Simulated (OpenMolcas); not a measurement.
# HS (SMILES [SH]): a chain of runs

Wanted: the energy (UHF/3-21G), then the energy (CASSCF(3,3)/3-21G), then a single-point energy (CASPT2(3,3)/3-21G), then a single-point energy (SC-NEVPT2(3,3)/3-21G), then a single-point energy (MRCI(3,3)/3-21G) of HS. 

The results are computed with OpenMolcas 26.06.

2 further runs of the same task are left out: 2 set aside as unsound or not needed.

## (1) Starting point

HS: 2 atoms, total charge 0, spin state doublet. As SMILES, `[SH]`. The S1–H2 distance was set to 2.661 Å, away from the relaxed value.

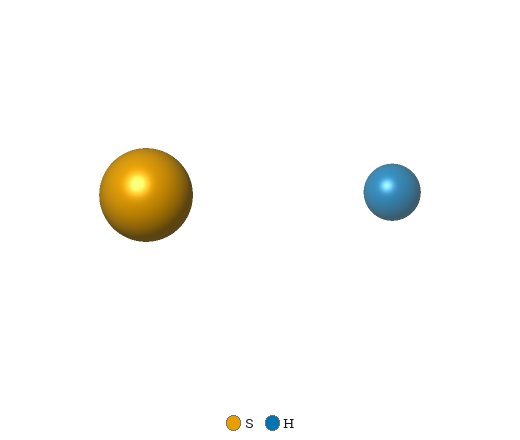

Viewed from a chosen angle; sulfur amber, hydrogen blue.

## (2) A single-point energy at UHF/3-21G (run 1)

step1.input

```
* HS Hartree-Fock
&GATEWAY
BasLib
$CurrDir
Coord
2
angstrom
S        1.704028      -0.557009       0.876269
H       -0.568010       0.185670      -0.292090
Basis
3-21G
Group
NoSym
&SEWARD
&SCF
UHF
Spin
2
Scramble
0.25
PrOrbitals
1 1
```

The basis set 3-21G is read from a file made from the Basis Set Exchange's data (not shown).

Started as:

```bash
export MOLCAS_MEM=1860
pymolcas step1.input > step1.log
```

Output:

```text
--- Start Module: gateway ---
[...]
--- Stop Module: gateway /rc=_RC_ALL_IS_WELL_ ---
--- Start Module: seward ---
[...]
      Basis functions           15
--- Stop Module: seward /rc=_RC_ALL_IS_WELL_ ---
--- Start Module: scf ---
[...]
       Convergence after  15 Iterations
[...]
::    Total SCF energy                               -396.0505236455
[...]
      Total spin, S                                     0.8906051077
[...]
      Total electronic charge=   17.000000
      Total            charge=   -0.000000
[...]
      Dipole Moment (debye):
      Origin of the operator (angstrom)=    1.6346   -0.5343    0.8406
                   X= -1.2313E-01               Y=  4.0248E-02               Z= -6.3317E-02           Total=  1.4419E-01
      Quadrupole Moment (debye*angstrom):
[...]
--- Stop Module: scf /rc=_RC_ALL_IS_WELL_ ---
[...]
```

Wall time 1.9 s (1 thread of Arm Neoverse V1, shared host); peak memory 0.37 GiB.

## (3) The energy at CASSCF(3,3)/3-21G (run 2)

step2.input

```
&GATEWAY
  BasLib=$CurrDir
  Coord
  2
  angstrom
  S        1.704028      -0.557009       0.876269
  H       -0.568010       0.185670      -0.292090
  Basis=3-21G
  Group=NoSym

&SEWARD

&RASSCF
  FileOrb=$CurrDir/step1.UnaOrb
  Spin=2
  Nactel=3 0 0
  Inactive=7
  Ras2=3
  OrbListing=Nothing
  OrbAppear=Compact
```

The basis set 3-21G is read from a file made from the Basis Set Exchange's data (not shown).

Started as:

```bash
export MOLCAS_MEM=1860
pymolcas step2.input > step2.log
```

Output:

```text
--- Start Module: gateway ---
[...]
--- Stop Module: gateway /rc=_RC_ALL_IS_WELL_ ---
--- Start Module: seward ---
[...]
      Basis functions           15
--- Stop Module: seward /rc=_RC_ALL_IS_WELL_ ---
--- Start Module: rasscf ---
[...]
      Number of active orbitals                  3
[...]
      Spin quantum number                      0.5
[...]
      Active orbitals                            3
[...]
      Number of CSFs                             8
[...]
      Number of root(s) required                 1
[...]
      Convergence after  7 iterations
[...]
      printout of CI-coefficients larger than  0.05 for root  1
      energy=    -396.055974
      conf/sym  111     Coeff  Weight
             1  2u0  -0.80078 0.64124
             4  udu   0.31330 0.09816
             6  uud   0.18089 0.03272
             8  0u2  -0.47737 0.22788
      Natural orbitals and occupation numbers for root  1
      sym 1:   1.413366   1.000000   0.586634
      ************************************************************************************************************************
      *                                                    Final results                                                     *
[...]
::    RASSCF root number  1 Total energy:   -396.05597443
[...]
      Total electronic charge=   17.000000
      Total            charge=   -0.000000
[...]
      Dipole Moment (debye):
      Origin of the operator (angstrom)=    1.6346   -0.5343    0.8406
                   X= -1.5990E-01               Y=  5.2269E-02               Z= -8.2226E-02           Total=  1.8725E-01
      Quadrupole Moment (debye*angstrom):
[...]
--- Stop Module: rasscf /rc=_RC_ALL_IS_WELL_ ---
[...]
```

It took 1.8 s on 1 thread of Arm Neoverse V1, shared host; peak memory 0.37 GiB.

## (4) A single-point energy at CASPT2(3,3)/3-21G (run 3)

step3.input

```
&GATEWAY
 BasLib
 $CurrDir
 Coord
 2
 angstrom
 S        1.704028      -0.557009       0.876269
 H       -0.568010       0.185670      -0.292090
 Basis
 3-21G
 Group
 NoSym

&SEWARD

&RASSCF
 FileOrb
 $CurrDir/step2.RasOrb
 Spin
 2
 Nactel
 3 0 0
 Inactive
 7
 Ras2
 3
 OrbListing
 Nothing
 OrbAppear
 Compact

&CASPT2
 Imaginary
 0.1
 Frozen
 5
```

The basis set 3-21G is read from a file made from the Basis Set Exchange's data (not shown).

Started as:

```bash
export MOLCAS_MEM=1860
pymolcas step3.input > step3.log
```

Output:

```text
--- Start Module: gateway ---
[...]
--- Stop Module: gateway /rc=_RC_ALL_IS_WELL_ ---
[...]
      Basis functions           15
[...]
--- Start Module: rasscf ---
[...]
      Number of active orbitals                  3
[...]
      Spin quantum number                      0.5
[...]
      Active orbitals                            3
[...]
      Number of CSFs                             8
[...]
      Number of root(s) required                 1
[...]
      Convergence after  4 iterations
[...]
      printout of CI-coefficients larger than  0.05 for root  1
      energy=    -396.055974
      conf/sym  111     Coeff  Weight
             1  2u0  -0.80078 0.64124
             4  udu   0.31330 0.09816
             6  uud   0.18089 0.03272
             8  0u2  -0.47736 0.22788
      Natural orbitals and occupation numbers for root  1
      sym 1:   1.413367   1.000000   0.586633
      ************************************************************************************************************************
      *                                                    Final results                                                     *
[...]
::    RASSCF root number  1 Total energy:   -396.05597443
[...]
      Total electronic charge=   17.000000
      Total            charge=   -0.000000
[...]
      Dipole Moment (debye):
      Origin of the operator (angstrom)=    1.6346   -0.5343    0.8406
                   X= -1.5995E-01               Y=  5.2284E-02               Z= -8.2251E-02           Total=  1.8731E-01
      Quadrupole Moment (debye*angstrom):
[...]
--- Stop Module: rasscf /rc=_RC_ALL_IS_WELL_ ---
--- Start Module: caspt2 ---
[...]
      E2 (Variational):          -0.0224593983
      Total energy:            -396.0784338270
[...]
      Reference weight:           0.99007
[...]
::    CASPT2 Root  1     Total energy:   -396.07843383
[...]
```

It took 1.8 s on 1 thread of Arm Neoverse V1, shared host; peak memory 0.37 GiB.

## (5) A single-point energy at SC-NEVPT2(3,3)/3-21G (run 4)

step4.inp

```
>>> EXPORT MOLCAS_PRINT=2

&GATEWAY
  BASLIB = $CurrDir
  COORD
  2
  angstrom
  S        1.704028      -0.557009       0.876269
  H       -0.568010       0.185670      -0.292090
  BASIS = 3-21G
  GROUP = NoSym

&SEWARD

&RASSCF
  FILEORB = $CurrDir/step2.RasOrb
  SPIN = 2
  NACTEL = 3 0 0
  INACTIVE = 7
  RAS2 = 3
  ORBLISTING = Nothing
  ORBAPPEAR = Compact

&CASPT2
  SC-NEVPT2
  FROZEN = 5
```

The basis set 3-21G is read from a file made from the Basis Set Exchange's data (not shown).

Started as:

```bash
export MOLCAS_MEM=1860
pymolcas step4.inp > step4.log
```

Output:

```text
--- Start Module: gateway ---
[...]
--- Stop Module: gateway /rc=_RC_ALL_IS_WELL_ ---
[...]
      Basis functions           15
[...]
--- Start Module: rasscf ---
[...]
      Number of active orbitals                  3
[...]
      Spin quantum number                      0.5
[...]
      Active orbitals                            3
[...]
      Number of CSFs                             8
[...]
      Number of root(s) required                 1
[...]
      Convergence after  4 iterations
[...]
      printout of CI-coefficients larger than  0.05 for root  1
      energy=    -396.055974
      conf/sym  111     Coeff  Weight
             1  2u0  -0.80078 0.64124
             4  udu   0.31330 0.09816
             6  uud   0.18089 0.03272
             8  0u2  -0.47736 0.22788
      Natural orbitals and occupation numbers for root  1
      sym 1:   1.413367   1.000000   0.586633
      ************************************************************************************************************************
      *                                                    Final results                                                     *
[...]
::    RASSCF root number  1 Total energy:   -396.05597443
[...]
      Total electronic charge=   17.000000
      Total            charge=   -0.000000
[...]
      Dipole Moment (debye):
      Origin of the operator (angstrom)=    1.6346   -0.5343    0.8406
                   X= -1.5995E-01               Y=  5.2284E-02               Z= -8.2251E-02           Total=  1.8731E-01
      Quadrupole Moment (debye*angstrom):
[...]
--- Stop Module: rasscf /rc=_RC_ALL_IS_WELL_ ---
[...]
      E2 (Variational):          -0.0215162328
[...]
      E2 (Variational):          -0.0214967459
      Total energy:            -396.0774711746
[...]
      Reference weight:           0.99102
[...]
::    SC-NEVPT2 Root  1     Total energy:   -396.07747117
[...]
```

Run time: 1.8 s. Hardware: 1 thread of Arm Neoverse V1, shared host; peak memory 0.37 GiB.

## (6) The energy at MRCI(3,3)/3-21G (run 5)

step5.input

```
&GATEWAY
 BasLib
 $CurrDir
 Coord
 2
 angstrom
 S        1.704028      -0.557009       0.876269
 H       -0.568010       0.185670      -0.292090
 Basis
 3-21G
 Group
 NoSym

&SEWARD

&RASSCF
 FileOrb
 $CurrDir/step2.RasOrb
 Spin
 2
 Nactel
 3 0 0
 Inactive
 7
 Ras2
 3
 OrbListing
 Nothing
 OrbAppear
 Compact

&MOTRA
 LumOrb
 Frozen
 5

&GUGA
 Electrons
 7
 Spin
 2
 Inactive
 2
 Active
 3
 CIAll
 1

&MRCI
 SDCI
```

The basis set 3-21G is read from a file made from the Basis Set Exchange's data (not shown).

Started as:

```bash
export MOLCAS_MEM=1860
pymolcas step5.input > step5.log
```

Output:

```text
--- Start Module: gateway ---
[...]
      Basis functions           15
[...]
      Number of active orbitals                  3
[...]
      Spin quantum number                      0.5
[...]
      Active orbitals                            3
[...]
      Number of CSFs                             8
[...]
      Number of root(s) required                 1
[...]
      Convergence after  4 iterations
[...]
      printout of CI-coefficients larger than  0.05 for root  1
      energy=    -396.055974
      conf/sym  111     Coeff  Weight
             1  2u0  -0.80078 0.64124
             4  udu   0.31330 0.09816
             6  uud   0.18089 0.03272
             8  0u2  -0.47736 0.22788
      Natural orbitals and occupation numbers for root  1
      sym 1:   1.413367   1.000000   0.586633
      ************************************************************************************************************************
      *                                                    Final results                                                     *
[...]
::    RASSCF root number  1 Total energy:   -396.05597443
[...]
      Dipole Moment (debye):
      Origin of the operator (angstrom)=    1.6346   -0.5343    0.8406
                   X= -1.5995E-01               Y=  5.2284E-02               Z= -8.2251E-02           Total=  1.8731E-01
      Quadrupole Moment (debye*angstrom):
[...]
--- Start Module: guga ---
[...]
       (But an ACPF correction will be computed)
       USE THE DEFAULT ACPF G-VALUE GFAC=  0.28571428571428570
[...]
                      CI ENERGY:  -396.08335829
[...]
                ACPF CORRECTION:    -0.00029449
[...]
      Total electronic charge=   17.000000
      Total            charge=   -0.000000
[...]
     ACPF CORRECTION:     -0.00029449
[...]
  CI State   1     Total energy:   -396.08335829     QDav:     -0.00041406     QACPF:     -0.00029449
[...]
```

Run time: 1.9 s. Hardware: 1 thread of Arm Neoverse V1, shared host; peak memory 0.37 GiB.

## (7) What came out

| quantity | value |
| --- | --- |
| run 1, UHF/3-21G: total energy | -396.05052 Eh |
| run 1, UHF/3-21G: dipole moment | 0.14 D |
| run 1, UHF/3-21G: HOMO energy (highest over α and β) | -9.93 eV |
| run 1, UHF/3-21G: LUMO energy (lowest over α and β) | 0.39 eV |
| run 1, UHF/3-21G: ⟨S²⟩ | 1.684 |
| run 2, CASSCF(3,3)/3-21G: total energy | -396.05597 Eh |
| run 2, CASSCF(3,3)/3-21G: dipole moment (CASSCF density) | 0.19 D |
| run 3, CASPT2(3,3)/3-21G: total energy | -396.07843 Eh |
| run 3, CASPT2(3,3)/3-21G: dipole moment (CASSCF density) | 0.19 D |
| run 4, SC-NEVPT2(3,3)/3-21G: total energy | -396.07747 Eh |
| run 4, SC-NEVPT2(3,3)/3-21G: dipole moment (CASSCF density) | 0.19 D |
| run 5, MRCI(3,3)/3-21G: total energy | -396.08336 Eh |
| run 5, MRCI(3,3)/3-21G: dipole moment (CASSCF density) | 0.19 D |

In words: ⟨S²⟩ (run 1, UHF/3-21G) is 1.68 where a pure doublet has 0.75: the reference is spin-contaminated.
